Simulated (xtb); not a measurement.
# C4H5O (SMILES C=C(C)[C]=O): GFN2-xTB (ddCOSMO acetone)

Aim: a structure relaxation of C4H5O. 

Program for the calculation: xtb 6.7.1.

3 further runs of the same task are left out: 3 set aside as unsound or not needed.

## Step 1: The structure to begin with

The species is C4H5O (10 atoms), meant as a doublet with charge 0. As SMILES, `C=C(C)[C]=O`. Geometry: relaxed at GFN2-xTB. This is one conformer, not always the lowest. The run starts from this shape.

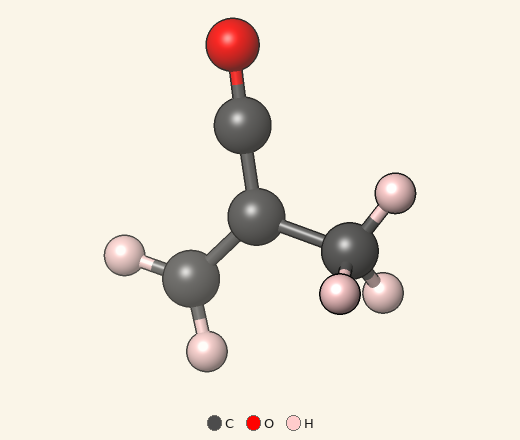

The structure, seen from a chosen angle (carbon dark grey, oxygen red, hydrogen pink).

## Step 2: A geometry optimisation at GFN2-xTB (ddCOSMO acetone)

The input, geo.gen:

```
10 C
 C O H
   1  1     -0.20624000      1.09959000      0.96146000
   2  1     -0.21694000      0.19879000     -0.09418000
   3  1      0.70324000     -1.00627000     -0.09346000
   4  1     -1.00698000      0.31714000     -1.16143000
   5  2     -1.68510000      0.39525000     -2.11232000
   6  3     -0.84730000      1.95895000      0.96916000
   7  3      0.45505000      0.94029000      1.78912000
   8  3      1.73890000     -0.67684000     -0.15870000
   9  3      0.49193000     -1.66460000     -0.93239000
  10  3      0.57344000     -1.56230000      0.83272000
```

Started as:

```
$ xtb geo.gen --opt vtight --pop --norestart --uhf 1 --gfn 2 --cosmo acetone > xtb.out 2> xtb.err
```

The log of the run:

```text
* xtb version 6.7.1
[...]
      * Solvation model:               COSMO
        Solvent                        acetone
[...]
        Solvent mass                       5.8080E+01 g/mol
[...]
          :  # basis functions                  25          :
[...]
          :  # electrons                        27          :
[...]
          :  Hamiltonian                  GFN2-xTB          :
[...]
          :  net charge                          0          :
          :  unpaired electrons                  1          :
[...]
   *** convergence criteria satisfied after 13 iterations ***
[...]
   *** GEOMETRY OPTIMIZATION CONVERGED AFTER 18 ITERATIONS ***
[...]
   *** convergence criteria satisfied after 3 iterations ***
[...]
         ::                     SUMMARY                     ::
         :::::::::::::::::::::::::::::::::::::::::::::::::::::
         :: total energy             -15.096902148353 Eh    ::
         :: total w/o Gsasa/hb       -15.078276840271 Eh    ::
         :: gradient norm              0.000098042169 Eh/a0 ::
         :: HOMO-LUMO gap              0.798416088397 eV    ::
         ::.................................................::
         :: SCC energy               -15.332388907161 Eh    ::
         :: -> isotropic ES            0.018416845944 Eh    ::
         :: -> anisotropic ES          0.002553729477 Eh    ::
         :: -> anisotropic XC          0.008816301404 Eh    ::
         :: -> dispersion             -0.004881155779 Eh    ::
         :: -> Gsolv                  -0.021536477033 Eh    ::
         ::    -> Gelec               -0.002911168951 Eh    ::
         ::    -> Gsasa               -0.018625308082 Eh    ::
         ::    -> Ghb                  0.000000000000 Eh    ::
         ::    -> Gshift               0.000000000000 Eh    ::
[...]
        14        1.0000           -0.2990821              -8.1384 (HOMO)
        15        0.0000           -0.2697408              -7.3400 (LUMO)
[...]
     #   Z          covCN         q      C6AA      α(0)
     1   6 C        2.852    -0.124    31.144     9.147
     2   6 C        2.937    -0.011    28.290     8.723
     3   6 C        3.767    -0.101    22.472     6.756
     4   6 C        1.867     0.224    25.899     8.220
     5   8 O        0.856    -0.265    19.169     5.870
     6   1 H        0.926     0.025     2.656     2.549
     7   1 H        0.926     0.054     2.270     2.356
     8   1 H        0.925     0.074     2.046     2.237
     9   1 H        0.925     0.051     2.312     2.378
    10   1 H        0.925     0.074     2.037     2.232
[...]
molecular dipole:
                 x           y           z       tot (Debye)
 q only:        0.716      -0.408       0.600
   full:        0.693      -0.401       0.574       2.505
molecular quadrupole (traceless):
[...]
          | TOTAL ENERGY              -15.096902148353 Eh   |
          | GRADIENT NORM               0.000098042169 Eh/α |
          | HOMO-LUMO GAP               0.798416088397 eV   |
           -------------------------------------------------
[...]
```

Standard error:

```text
normal termination of xtb
```

Run time: 0.6 s. Hardware: 1 thread of AMD EPYC 9R45 (Zen 5), shared host.

Step by step:

```
step  energy from the first frame kept (eV)
   0                                 0.0000
   1                                -0.0018
   2                                -0.0018
   3                                -0.0019
   4                                -0.0019
   5                                -0.0020
   6                                -0.0020
   7                                -0.0020
   8                                -0.0021
   9                                -0.0021
  10                                -0.0021
  11                                -0.0021
  12                                -0.0021
  13                                -0.0022
  14                                -0.0022
  15                                -0.0022
  16                                -0.0022
  17                                -0.0022
```

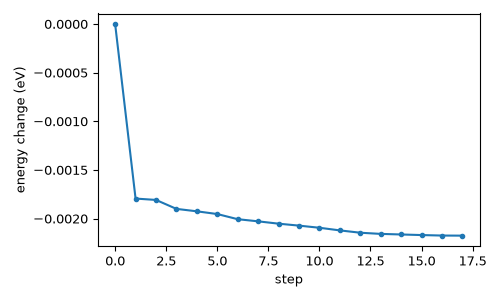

Energy along the run.

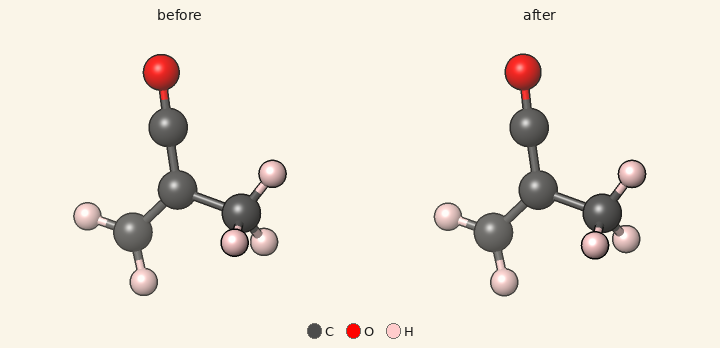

Before and after, at one scale.

After the run. Bond lengths: C1–C2 1.388 Å, C2–C3 1.518 Å, C2–C4 1.332 Å, C4–O5 1.176 Å, C1–H6 1.072 Å, C1–H7 1.071 Å, C3–H8 1.087 Å, C3–H9 1.086 Å, C3–H10 1.087 Å. Some angles: C1–C2–C3 120.8°, C1–C2–C4 123.9°, C3–C2–C4 115.4°, C2–C4–O5 177.8°, C2–C1–H6 121.5°, C2–C1–H7 119.6°, C2–C3–H8 109.3°, C2–C3–H9 111.2°, C2–C3–H10 109.3°, H6–C1–H7 119.0°.

## Step 3: Results

Level: GFN2-xTB (ddCOSMO acetone).

```
                      quantity          value
       total energy at the end   -15.09690 Eh
                 dipole moment         2.50 D
   HOMO energy (partly filled)       -8.14 eV
                   LUMO energy       -7.34 eV
             dispersion energy  -12.82 kJ/mol
    solvent term in the energy   -56.5 kJ/mol
mean polarisability (D4 model)     50.5 bohr³
```

At the final geometry: Bond lengths: C1–C2 1.388 Å, C2–C3 1.518 Å, C2–C4 1.332 Å, C4–O5 1.176 Å, C1–H6 1.072 Å, C1–H7 1.071 Å, C3–H8 1.087 Å, C3–H9 1.086 Å, C3–H10 1.087 Å. Some angles: C1–C2–C3 120.8°, C1–C2–C4 123.9°, C3–C2–C4 115.4°, C2–C4–O5 177.8°, C2–C1–H6 121.5°, C2–C1–H7 119.6°, C2–C3–H8 109.3°, C2–C3–H9 111.2°, C2–C3–H10 109.3°, H6–C1–H7 119.0°. The optimisation took 18 steps and changed the energy by -0.002 eV. Mulliken charges run from -0.27 on O5 to +0.22 on C4.
